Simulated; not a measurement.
BSiH$_{5}$O and related structures: several calculations on one system

Part 1: Relaxation

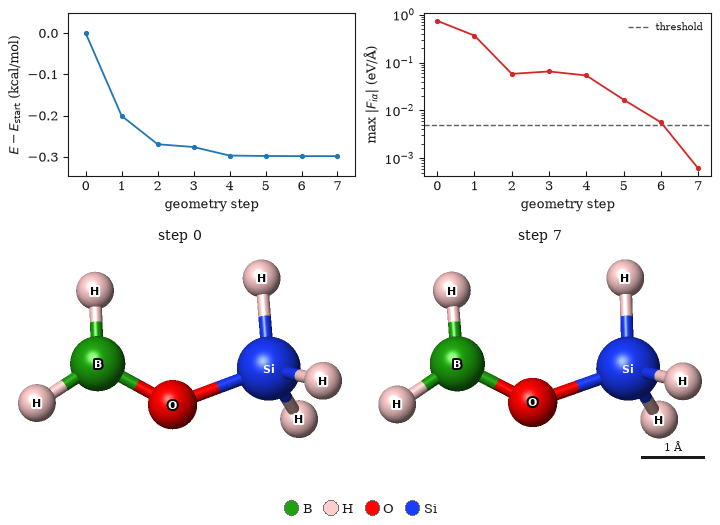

First and last geometry of a relaxation of BSiH₅O, with the history of the run. A ball-and-stick model, seen at a tilt.

It is one of the separated products of a reaction.

All numbers below come from RKS PBE0-D4/def2-TZVP. Set-up: force threshold 0.005 eV/Å; at most 200 steps.

**Did the run converge, and what did it change?**

It converged. An H atom moves most after the best rigid fit: 0.060 Å. By element the largest moves are H 0.060 Å, O 0.035 Å, Si 0.009 Å, B 0.006 Å. Some distances before and after: O–Si 1.681 → 1.658 Å, B–O 1.357 → 1.346 Å, B–H 1.200 → 1.204 Å. Bond angles that change, for instance: B–O–Si 129.7° → 132.3°. Over 7 geometry steps the energy falls by 0.30 kcal/mol. Largest force component: 0.75 eV/Å at the start, 0.00061 eV/Å at the end. The run took about 26 core-seconds on a shared host.

Part 2: Relaxation

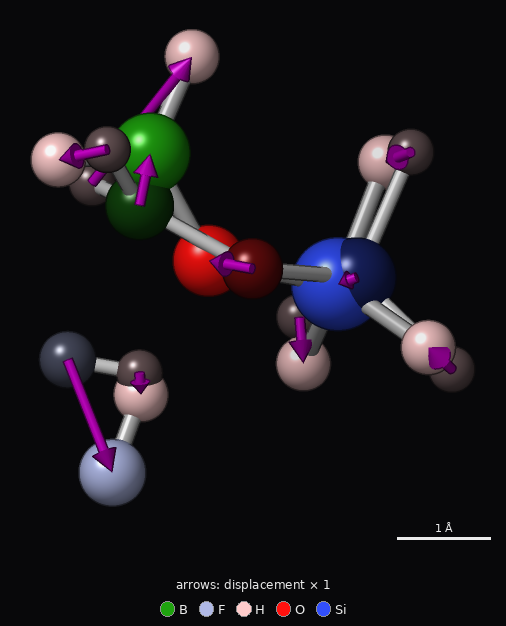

A relaxation of BSiH6OF (started from a transition state, displaced along its imaginary mode). The starting structure is drawn faded, the final one solid; purple arrows show the displacements, at their true length. The two geometries are superimposed by the best rigid fit.

Style: ball-and-stick. Shown at a tilt.

The calculation used RKS PBE0-D4/def2-TZVP. Settings: force threshold 0.005 eV/Å; at most 200 steps.

Atoms of which element are displaced furthest, and by how much?

Answer. Hydrogen: up to 1.86 Å, against 1.32 Å for fluorine.

What did the optimiser do to the structure, and how much energy did it gain?

Answer. The energy falls by 143.5 kJ/mol in 36 accepted moves (44 points after the start). Largest force component: 13 eV/Å at the start, 0.0031 eV/Å at the end. The line search rejected the trial steps at points 6, 10, 14, 21, 24, 27, 34, 41 of the run, counted from 0. The largest move after the best rigid fit is that of an H atom, 1.86 Å. Largest moves by element: H 1.86 Å, F 1.32 Å, O 0.60 Å, B 0.58 Å, Si 0.23 Å. Near-neighbour distances that change, for instance: B–F 1.870 → 3.513 Å, F–H 0.787 → 0.936 Å, O–Si 1.636 → 1.681 Å, B–O 1.392 → 1.357 Å. Bond angles that change, for instance: O–Si–H 111.0° → 107.2°, H–B–H 119.6° → 123.0°, B–O–Si 127.5° → 129.7°. Among other motions, groups turn about O–Si by about 70°, B–O by about 30°.

Part 3: Reaction

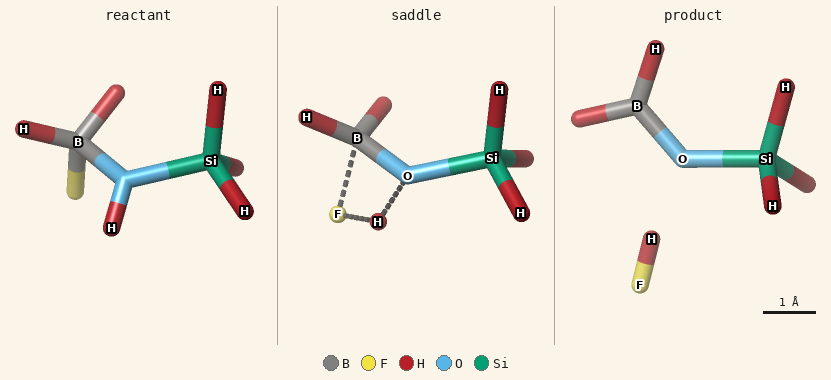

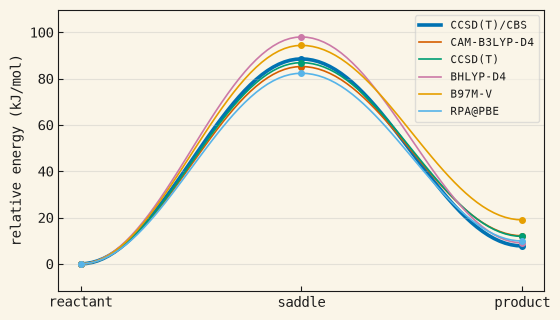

A reaction step of BSiH$_{6}$OF, with its energy diagram. The picture is a stick view, seen at a tilt. Dashed sticks mark bonds that form or break.

Stationary points at PBE0-D4/def2-TZVP, single-point energies with CCSD(T)/CBS, CAM-B3LYP-D4, CCSD(T), BHLYP-D4, B97M-V, RPA@PBE (def2-TZVPP where no basis is named). The energies are electronic, without zero-point or thermal terms, and both ends are the minima reached downhill from the saddle, with any fragments still in contact. CCSD(T)/CBS stands for a frozen-core estimate: MP2 correlation extrapolated from def2-TZVPP and def2-QZVPP, CCSD(T) minus MP2 from the smaller set.

What happens, and what does it cost?

Counted by bonded pieces, the reactant holds SiBH₆OF and the product holds HF + SiBH₅O. From the reactant over the saddle to the product, a bond forms: F–H (2.52 → 1.10 → 0.94 Å). Bonds break: B–F (1.38 → 1.64 → 3.51 Å), H–O (0.96 → 1.28 → 1.73 Å). Bonds that stay but change much: B–O (1.68 → 1.51 → 1.36 Å). The saddle has one imaginary mode, 876i cm⁻¹. With CCSD(T)/CBS the barrier is 88.5 kJ/mol from the reactant and 80.7 kJ/mol from the product, and the product lies 7.7 kJ/mol above the reactant.

```tsv
level	barrier from the reactant (kJ/mol)	barrier from the product (kJ/mol)	the product less the reactant (kJ/mol)
CCSD(T)/CBS	88.5	80.7	7.7
CAM-B3LYP-D4	85.2	73.1	12.1
CCSD(T)	86.9	75.0	11.9
BHLYP-D4	98.0	88.9	9.1
B97M-V	94.3	75.3	19.0
RPA@PBE	82.3	72.4	9.9
```

Against CCSD(T)/CBS, CCSD(T) comes closest on the barrier from the reactant (−1.6 kJ/mol) and BHLYP-D4 misses most (+9.5 kJ/mol).
